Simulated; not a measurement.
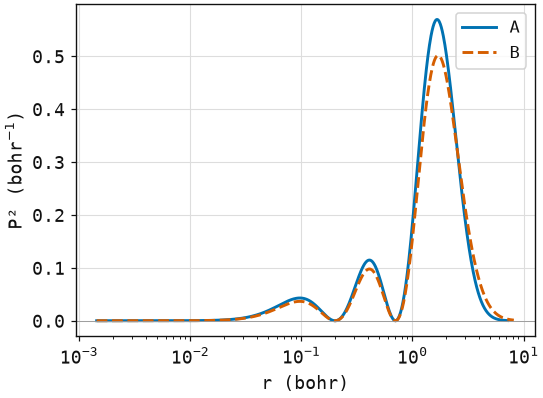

Two charge states of bromine were computed: Br in [Ar] 3d10 4s2 4p5 (high spin); Br⁻ in [Kr]. Method: scalar-relativistic Kohn-Sham, r2SCAN, spin-polarised, spherical densities, finite nucleus; computed with the in-house radial solver.

The plot shows P² of the 4p up orbital in both runs (large components where relativistic).

Which curve belongs to which run?

Answer. A is Br in [Ar] 3d10 4s2 4p5 (high spin) (⟨r⟩ = 2.08 bohr, eigenvalue −8.61 eV); B is Br⁻ in [Kr] (⟨r⟩ = 2.31 bohr, eigenvalue −0.105 eV). Fewer electrons screen less, so the orbital shrinks.

Timing: of two timed runs behind this, the shorter needed 0.22 s of wall time and the longer 0.56 s, on one thread (processor not recorded).
